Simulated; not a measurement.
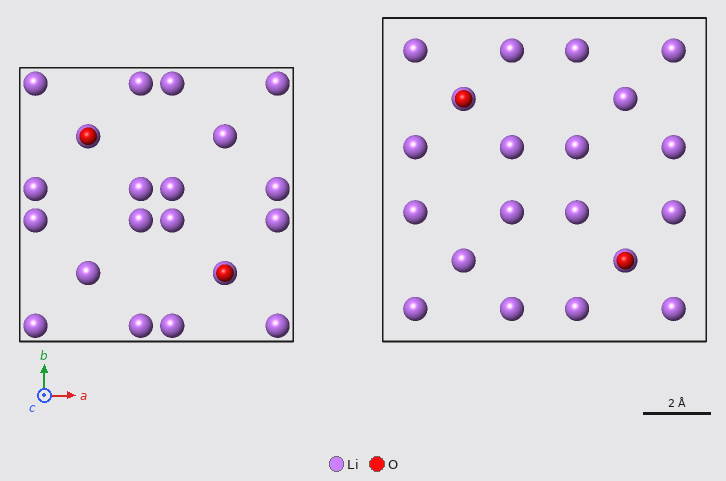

Two geometries of a crystal of Li₅O (a generated structure, set up in F-43m) (coarse preliminary run), drawn at one scale. One is the start of a relaxation, the other its converged end. The picture is a ball-and-stick view of the conventional cell (4 times the calculation's cell), seen along the c axis. Lengths and directions refer to the drawn axes.

The calculation used DFT PBE, scalar-relativistic, plane waves, PAW. Set-up: plane-wave cutoff 420 eV; k-point mesh 4 × 4 × 4; occupations gaussian; smearing width 0.1 eV; collinear spin; cell and atoms relaxed; force threshold 0.04 eV/Å; at most 70 steps.

> Which one is relaxed?

The right one is the relaxed one. The largest moves relative to the cell, 0.73 Å, are those of Li atoms. O stays in place. Cell: a = b = c 8.235 → 9.736 Å (+18.2 %). Volume +65.3 %. Some distances before and after: Li–Li 1.338 → 2.773 Å, Li–Li 2.747 → 2.518 Å. The space group stays F-43m (No. 216). After 10 accepted moves (13 points after the start) the energy has fallen by 16.490 eV per cell of the calculation. The largest force component goes from 7.8 to 0.0031 eV/Å. Pressure: 11.15 GPa at the start and 0.12 GPa at the end. The line search rejected the trial step at point 11 of the run. At 2 points the geometry stayed and the basis and grid were re-selected for the new cell (energy shift of 0.137 eV per cell of the calculation at most each time). The program noted that the starting moments weren't kept. The run may lie on a higher electronic state than the lowest, so the end point isn't shown to be the ground-state structure. Cost: 81 s on 1 thread of Arm Neoverse V2, on a shared host, peak memory 0.42 GiB.
